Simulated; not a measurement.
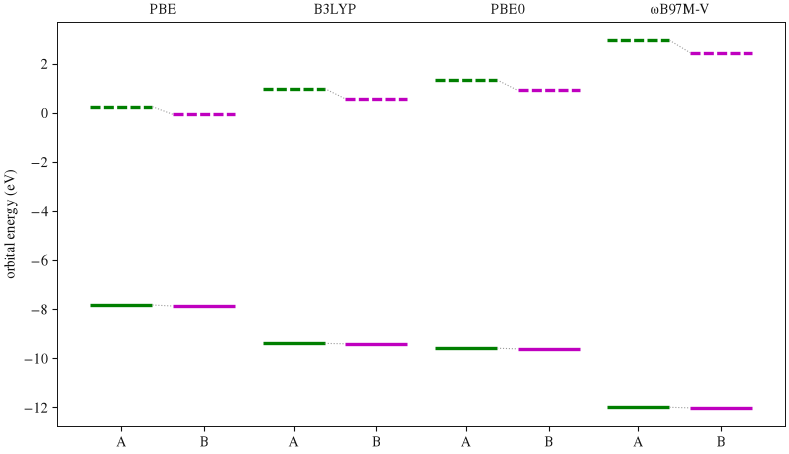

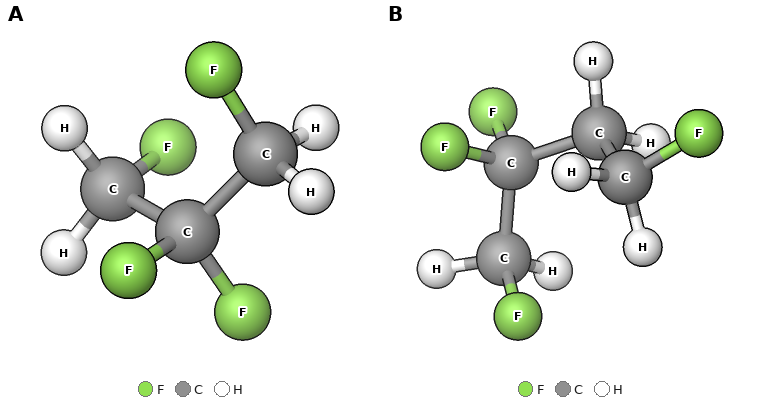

One change: A, C₃H₄F₄ (SMILES FCC(F)(F)CF), becomes B, C₄H₆F₄ (SMILES FCCC(F)(F)CF). F on C is replaced by CH₂F (bound through C). HOMO (solid) and LUMO (dashed) computed in def2-TZVPP at PBE0-D4/def2-TZVP geometries, both minima by their frequencies, gas phase. Empty levels above zero depend strongly on the basis.

Q: What does the change do to HOMO and LUMO?

A: PBE: the HOMO falls by 0.04 eV, the LUMO falls by 0.31 eV, and the separation goes from 8.08 to 7.80 eV. B3LYP: the HOMO hardly moves, the LUMO falls by 0.42 eV, and the separation goes from 10.37 to 9.97 eV. PBE0: the HOMO falls by 0.02 eV, the LUMO falls by 0.42 eV, and the separation goes from 10.92 to 10.52 eV. ωB97M-V: the HOMO falls by 0.02 eV, the LUMO falls by 0.51 eV, and the separation goes from 14.94 to 14.46 eV.

Q: Do the functionals agree on the effect?

A: They agree on the direction for both levels; the HOMO shift lies between −0.04 and −0.01 eV and the LUMO shift between −0.51 and −0.31 eV, while the separations themselves differ by up to 6.9 eV between functionals.

Caveats: one conformer of each flexible molecule.
